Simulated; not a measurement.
# Electrostatic potential of Se/Cr(100)

A slab of Se/Cr(100) between vacuum on both sides (PBE, 5 × 5 k-points in the plane). The curve is the electrostatic potential energy of an electron, averaged over planes parallel to the surface; zero is the Fermi level.

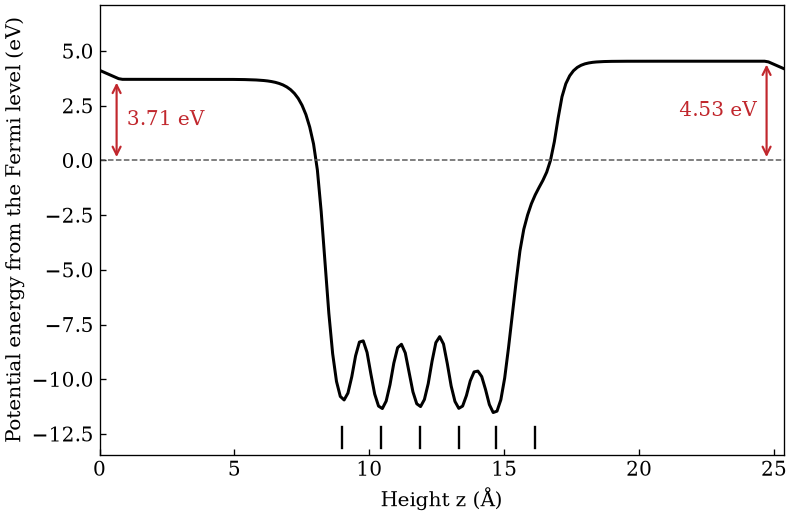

Away from the slab the potential is flat, and its height above the Fermi level is the work function: 4.53 eV on the upper face and 3.71 eV on the lower one. The difference of 0.82 eV is the step that the slab's dipole makes between its two sides. The kink at the cell's edge is the counter-step of the dipole correction. The ticks at the foot mark the six atomic layers, the adsorbate among them, 7.2 Å from the first to the last. There is one Se atom to 16.6 Å² of surface. Se sits on the upper face alone, in hollows; whether it would rather sit elsewhere isn't told here. The lower face is bare. Near the atoms the curve depends on how their cores are smoothed; only its flat parts count here. With so few layers the work function can still change by about a tenth of an eV as the slab grows.

Unless a measurement is named, the values are calculated.

Run time: 11 min on 4 threads of Arm Neoverse V1, shared host (relaxation of atoms and DOS, PBE, spin-polarised, Cr10Se, 22 atoms, k-mesh 5×5×1, cutoff 420 eV).
